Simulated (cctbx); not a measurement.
# What bonding does to the structure factors of HfO₂

HfO₂ in the monoclinic space group P2₁/c; a = 5.163 Å, b = 5.219 Å, c = 5.343 Å and β = 99.6°. Static structure factors of the conventional cell, from a PBE density from GPAW (a 550 eV cutoff and 4 × 4 × 4 k-points), are set against those of free spherical atoms at the same places. The cell and the atoms were relaxed with PBE first. The right panel gives the relative changes of the structure factors for X-rays and for electrons, without the weakest reflections.

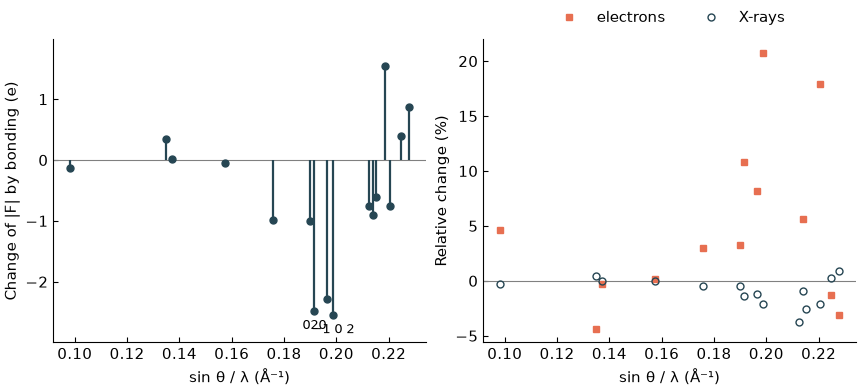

Among the reflections shown the largest change is on −1 0 2: |F| goes from 118.81 to 116.26 e, a change of −2.1 %. Electrons feel the nuclei and the electrons together, and at low angles the two nearly cancel, so the same change of density weighs more: for electrons the structure factor of −1 0 2 changes by 20.7 %, for X-rays by −2.1 %.

Values given without a source come from calculations.

Wall times in the study that this comes from, which may hold more runs than are used here (HfO2), on shared hosts:

| program | run | level | atoms | k-mesh | cutoff | hardware | wall time |
| --- | --- | --- | --- | --- | --- | --- | --- |
| GPAW | SCF and density | PBE | 12 | 4×4×4 | 550 eV | 8 MPI ranks of Arm Neoverse N1 | 72 s |
| cctbx | structure factors | – | – | – | – | 1 thread of Arm Neoverse N1 | 0.49 s |

Each time is that of one step. Some steps read the files of earlier runs, which need not all be listed here.
